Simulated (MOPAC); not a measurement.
CH$_{3}$F$_{2}$NOSi (charge +1): single-point calculation

CH$_{3}$F$_{2}$NOSi, charge +1, multiplicity 2, computed with PM6, unrestricted (MOPAC 23.2.5).

The geometry was optimised with PM6.

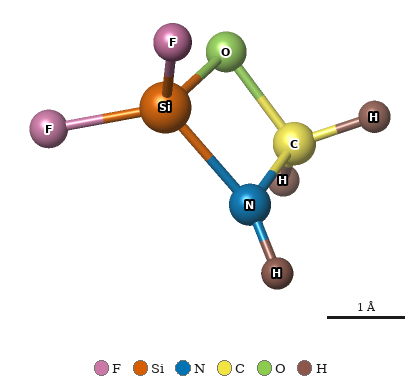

*The structure (ball-and-stick view, seen at a tilt).*

**The input (mol.mop)**
```
1scf disp charge=1 doublet uhf pm6 threads=1 aux(precision=6)
CH3F2NOSi

F      2.089861 1    -1.138868 1     0.409619 1
Si     0.549603 1    -0.972822 1     0.197556 1
F     -0.072341 1    -2.407237 1     0.217339 1
N      0.011543 1     0.121113 1    -0.971287 1
C     -0.572605 1     0.945237 1     0.164091 1
O     -0.173992 1     0.092118 1     1.314273 1
H     -0.066093 1     0.392015 1    -1.928737 1
H     -1.680397 1     1.002283 1     0.157856 1
H     -0.089782 1     1.934914 1     0.298167 1
```

Run as:
```bash
mopac mol.mop
```

**The program's output**
```
MOPAC v23.2.5
PM6 CALCULATION RESULTS

 *  PM6        - The PM6 Hamiltonian to be used
 *  DOUBLET    - SPIN STATE DEFINED AS A DOUBLET
 *  UHF        - UNRESTRICTED HARTREE-FOCK CALCULATION
 *
 *
 *
 *                 CHARGE ON SYSTEM = +1
 *
 *
 *
 *  1SCF       - DO 1 SCF AND THEN STOP
 *  THREADS=1  - MULTI-THREADING NOT USED
 *  AUX        - OUTPUT AUXILIARY INFORMATION
 *  DISP       - PRINT DISPERSION AND HYDROGEN BOND ENERGIES
1scf disp charge=1 doublet uhf pm6 threads=1 aux(precision=6)
 CH3F2NOSi

   ATOM   CHEMICAL          X               Y               Z
  NUMBER   SYMBOL      (ANGSTROMS)     (ANGSTROMS)     (ANGSTROMS)

     1       F          2.08986100  *  -1.13886800  *   0.40961900  *
     2      Si          0.54960300  *  -0.97282200  *   0.19755600  *
     3       F         -0.07234100  *  -2.40723700  *   0.21733900  *
     4       N          0.01154300  *   0.12111300  *  -0.97128700  *
     5       C         -0.57260500  *   0.94523700  *   0.16409100  *
     6       O         -0.17399200  *   0.09211800  *   1.31427300  *
     7       H         -0.06609300  *   0.39201500  *  -1.92873700  *
     8       H         -1.68039700  *   1.00228300  *   0.15785600  *
     9       H         -0.08978200  *   1.93491400  *   0.29816700  *

          CARTESIAN COORDINATES

    NO.       ATOM           X           Y           Z

     1         F          2.0899     -1.1389      0.4096
     2        Si          0.5496     -0.9728      0.1976
     3         F         -0.0723     -2.4072      0.2173
     4         N          0.0115      0.1211     -0.9713
     5         C         -0.5726      0.9452      0.1641
     6         O         -0.1740      0.0921      1.3143
     7         H         -0.0661      0.3920     -1.9287
     8         H         -1.6804      1.0023      0.1579
     9         H         -0.0898      1.9349      0.2982

           Empirical Formula: C H3 N O F2 Si  =     9 atoms

      MOLECULAR POINT GROUP   :   Cs

 DOUBLET STATE CALCULATION

          UHF CALCULATION, NO. OF ALPHA ELECTRONS =   18
                           NO. OF BETA  ELECTRONS =   17

 -------------------------------------------------------------------------------
 1scf disp charge=1 doublet uhf pm6 threads=1 aux(precision=6)
 CH3F2NOSi

     1SCF WAS SPECIFIED, SO BFGS WAS NOT USED
     SCF FIELD WAS ACHIEVED

                              PM6 CALCULATION

          FINAL HEAT OF FORMATION =        -18.93769 KCAL/MOL =     -79.23528 KJ/MOL

          TOTAL ENERGY            =     -37924.77848 KCAL/MOL = ELECTRONIC ENERGY + CORE-CORE REPULSION
          ENERGY OF ATOMS         =      37906.34073 KCAL/MOL
                              SUM =        -18.43774 KCAL/MOL
          DISPERSION ENERGY       =          0.00000 KCAL/MOL
          MM CORRECTION FOR >N-   =         -0.49994 KCAL/MOL
                              SUM =        -18.93769 KCAL/MOL = FINAL HEAT OF FORMATION

          TOTAL ENERGY            =      -1644.57405 EV
          ELECTRONIC ENERGY       =      -4586.43577 EV
          CORE-CORE REPULSION     =       2941.86173 EV
          COSMO AREA              =        115.16 SQUARE ANGSTROMS
          COSMO VOLUME            =        103.39 CUBIC ANGSTROMS

          IONIZATION POTENTIAL    =         16.862876 EV
          ALPHA SOMO LUMO (EV)    =        -16.863 -5.868
          BETA  SOMO LUMO (EV)    =        -16.865 -8.906
          NO. OF ALPHA ELECTRONS  =         18
          NO. OF BETA  ELECTRONS  =         17
          MOLECULAR WEIGHT        =        111.1231         POINT GROUP:  Cs

          MOLECULAR DIMENSIONS (Angstroms)

            Atom       Atom       Distance
            H     8    F     1     4.34313
            H     9    F     3     3.77277
            O     6    H     7     3.24673

          SCF CALCULATIONS        =          1

          WALL-CLOCK TIME         =      0.008 SECONDS
          COMPUTATION TIME        =      0.009 SECONDS

   ATOM   CHEMICAL          X               Y               Z
  NUMBER   SYMBOL      (ANGSTROMS)     (ANGSTROMS)     (ANGSTROMS)

     1       F          2.08986100  *  -1.13886800  *   0.40961900  *
     2      Si          0.54960300  *  -0.97282200  *   0.19755600  *
     3       F         -0.07234100  *  -2.40723700  *   0.21733900  *
     4       N          0.01154300  *   0.12111300  *  -0.97128700  *
     5       C         -0.57260500  *   0.94523700  *   0.16409100  *
     6       O         -0.17399200  *   0.09211800  *   1.31427300  *
     7       H         -0.06609300  *   0.39201500  *  -1.92873700  *
     8       H         -1.68039700  *   1.00228300  *   0.15785600  *
     9       H         -0.08978200  *   1.93491400  *   0.29816700  *

                             CARTESIAN COORDINATES

   1    F        2.089861000    -1.138868000     0.409619000
   2   Si        0.549603000    -0.972822000     0.197556000
   3    F       -0.072341000    -2.407237000     0.217339000
   4    N        0.011543000     0.121113000    -0.971287000
   5    C       -0.572605000     0.945237000     0.164091000
   6    O       -0.173992000     0.092118000     1.314273000
   7    H       -0.066093000     0.392015000    -1.928737000
   8    H       -1.680397000     1.002283000     0.157856000
   9    H       -0.089782000     1.934914000     0.298167000

           Empirical Formula: C H3 N O F2 Si  =     9 atoms

      MOLECULAR POINT GROUP   :   Cs

          ALPHA EIGENVALUES
 -45.98880 -45.74537 -39.58494 -35.02894 -29.62016 -25.71418 -23.37954 -22.66456
 -21.68518 -20.99030 -20.61389 -20.46946 -20.27715 -20.22833 -19.89386 -19.26233
 -18.54744 -16.86288  -5.86834  -4.95336  -4.19378  -4.11136  -4.09406  -3.45034
  -3.41410  -3.09828  -1.88599  -1.38809  -1.31894  -0.78247  -0.54758  -0.29194

           BETA EIGENVALUES
 -45.96925 -45.72304 -38.36054 -34.36590 -29.23070 -25.24444 -22.36352 -22.26542
 -21.63557 -20.96713 -20.49669 -20.31446 -20.27486 -19.95661 -19.81879 -18.48885
 -16.86461  -8.90610  -5.62390  -4.51554  -4.07676  -3.95959  -3.73974  -3.42457
  -3.19748  -3.07451  -1.69513  -1.29416  -1.20338  -0.55939  -0.36780  -0.30712

              NET ATOMIC CHARGES AND DIPOLE CONTRIBUTIONS

  ATOM NO.   TYPE          CHARGE      No. of ELECS.   s-Pop       p-Pop       d-Pop
    1          F          -0.216269        7.2163     1.93020     5.28607
    2         Si           1.013516        2.9865     0.77236     0.88133     1.33280
    3          F          -0.216288        7.2163     1.93019     5.28610
    4          N          -0.034942        5.0349     1.52167     3.51327
    5          C           0.046540        3.9535     1.12906     2.82441
    6          O          -0.353578        6.3536     1.82110     4.53248
    7          H           0.290500        0.7095     0.70950
    8          H           0.235256        0.7647     0.76474
    9          H           0.235266        0.7647     0.76473
 DIPOLE           X         Y         Z       TOTAL
 POINT-CHG.    -3.181     6.169    -4.994     8.551
 HYBRID         0.311    -0.459    -0.487     0.738
 SUM           -2.869     5.710    -5.481     8.419

          ATOMIC ORBITAL ELECTRON POPULATIONS

     Atom    s        px        py        pz      x^2-y^2     xz        z^2       yz        xy
    1  F   1.93020   1.59050   1.85384   1.84173
    2 Si   0.77236   0.28234   0.29780   0.30118   0.34049   0.22783   0.20114   0.28415   0.27918
    3  F   1.93019   1.81766   1.62359   1.84485
    4  N   1.52167   1.09279   1.23847   1.18201
    5  C   1.12906   1.09891   0.96504   0.76046
    6  O   1.82110   1.70922   1.47895   1.34431
    7  H   0.70950
    8  H   0.76474
    9  H   0.76473

                    (SZ)    =    0.500000
                    (S**2)  =    0.763002

          ATOMIC ORBITAL SPIN POPULATIONS

    Atom   Total    s     px     py     pz   x^2-y^2  xz     z^2    yz     xy
         Atomic
    1  F  0.0087  0.000  0.000  0.004  0.004
    2 Si -0.0149 -0.010  0.009  0.000 -0.010  0.005  0.003 -0.006 -0.008  0.002
    3  F  0.0086  0.000  0.004 -0.001  0.005
    4  N  1.0378  0.053  0.663  0.268  0.055
    5  C -0.0542 -0.007  0.002 -0.013 -0.036
    6  O -0.0134 -0.000 -0.001 -0.001 -0.011
    7  H -0.0447 -0.045
    8  H  0.0361  0.036
    9  H  0.0361  0.036

 *                    *
 * JOB ENDED NORMALLY *
 *                    *

 TOTAL JOB TIME:             0.02 SECONDS

 == MOPAC DONE ==
```

**Key numbers**

- outcome: converged
- total energy: −60.436982 hartree
- dispersion energy: 0.000000 hartree
- heat of formation: −18.94 kcal/mol
- basis functions: 32
- ⟨S²⟩: 0.763
- hardware: 1 thread of Intel Xeon Gold (Sapphire Rapids), 64 GiB of memory available, shared host
- peak memory: 0.12 GiB

**Notes**

MOPAC's energies along a path are heats of formation.
